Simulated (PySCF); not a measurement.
**C3H7NO2Si: density, localisation and related maps**

The calculation's input:

```
{"job": {"kind": "nmr", "xc": "PBE0", "basis": "pcSseg-1"}, "charge": 0, "multiplicity": 1}
C      2.351460     0.665370     0.168522
C      1.123081     0.177467     0.134039
C      0.714815    -1.128362    -0.517396
O     -0.666952    -1.294910    -0.358609
Si    -1.319768    -0.080778     0.521897
N     -2.459444     0.804767    -0.409950
O      0.062940     0.800526     0.694803
H      2.567115     1.598694     0.653315
H      3.163764     0.137650    -0.293847
H      0.953657    -1.121408    -1.585631
H      1.234455    -1.970261    -0.046262
H     -1.708811    -0.564635     1.839979
H     -2.777839     1.683011    -0.035124
H     -3.239151     0.292397    -0.787901
```

Command:

```sh
OMP_NUM_THREADS=1 python probes_run.py task.json out
```

Geometry: GFN2-xTB.

The calculation used PBE0/pcSseg-1, SCF density, gas phase, non-relativistic (PySCF 2.14.0).

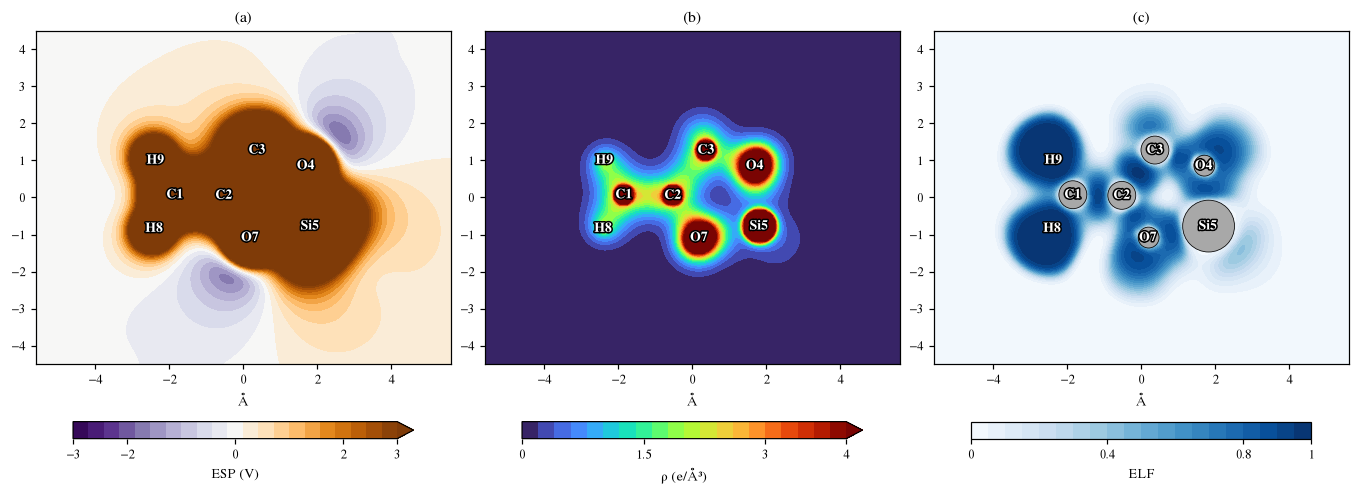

Figure 1. (a) molecular electrostatic potential; (b) total electron density; (c) ELF on the plane of atoms O4, Si5 and O7. Grey discs cover the atomic cores in the ELF map.

**Describe what can be read from this map.**

- Atoms in the plane: C, O, Si and H.
- C–C (1.32 Å): ρ is about 2.3 e/Å³ halfway; the ELF peaks at about 0.95 between the atoms; a multiple bond.
- C–O (1.35 Å): the density is about 2.3 e/Å³ at the midpoint, with its minimum of 2 e/Å³ about 0.5 Å from C; the ELF peaks at about 0.85 between the atoms: a shared but strongly polarised pair.
- Si–O (1.64 Å): the density is about 1.2 e/Å³ at the midpoint; the ELF peaks at about 0.85 between the atoms: a shared but strongly polarised pair.
- C–O (1.40 Å): the density is about 2.1 e/Å³ at the midpoint, with its minimum of 1.8 e/Å³ about 0.5 Å from C; the ELF peaks at about 0.90 between the atoms, as expected for a shared but strongly polarised pair.
- C–C (1.52 Å): the density is about 1.7 e/Å³ at the midpoint; the ELF peaks at about 0.95 between the atoms; localised, covalent bonding.
- The ELF also peaks beside O7 and O4, away from the bonds: lone-pair regions.
- In this plane, outside the dense part of the molecule, the potential is most negative (−1.8 V) near O4.

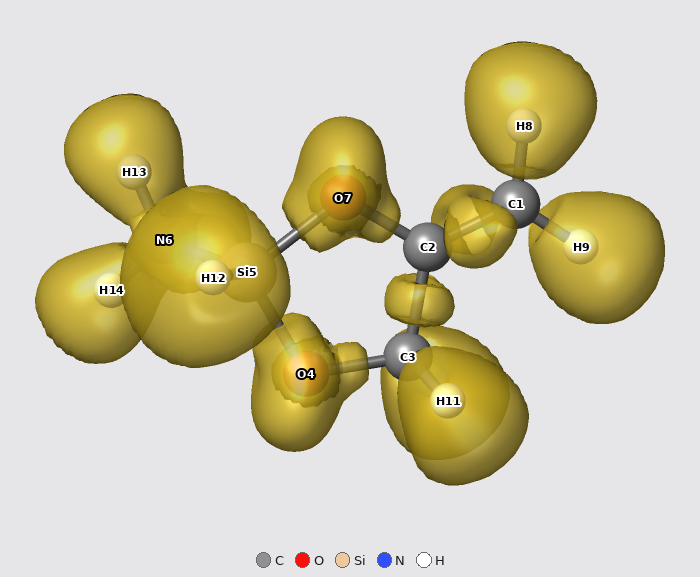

Figure 2. Isosurface of the electron localisation function at 0.75 (yellow), seen across its widest extent. Core shells and regions of very low density are left out.

**Describe the localisation domains.**

The surface consists of two regions between bonded C–C atoms (shared pairs), five regions around hydrogen nuclei, two regions on O in which the atom's valence shell and bonds are merged and one joined region spread over several atoms (H, N), in which their bonds and any lone pairs are merged.

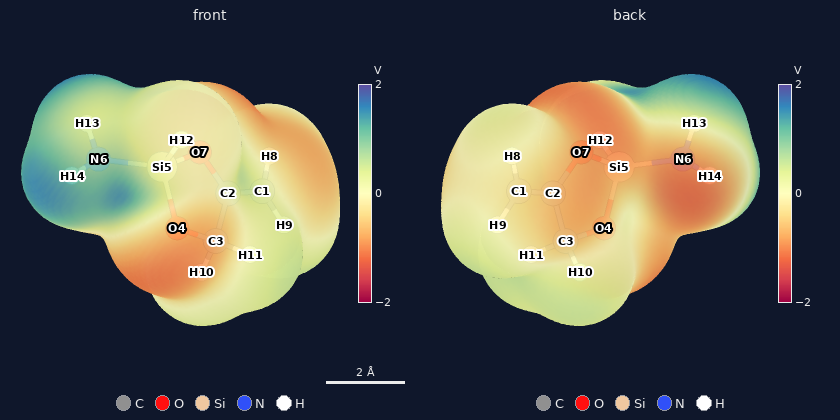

Figure 3. The molecular electrostatic potential painted on the density surface at 0.001 e/bohr³, seen from the front and from behind; red is negative and blue positive.

**Describe the electrostatic potential map.**

The most negative region (about −1.2 V, or −28 kcal/mol for a unit charge) lies over O4 and N6, the most positive (about +1.5 V, or +35 kcal/mol for a unit charge) over H13 and H14.

**What dipole moment does the calculation give?**

Its dipole moment is 1.69 D.

The PBE0/pcSseg-1 NMR shielding run behind this (14 atoms in its input) took 24 s on one thread of Arm Neoverse V2, with a peak memory of 0.79 GiB. The host was shared with other jobs.
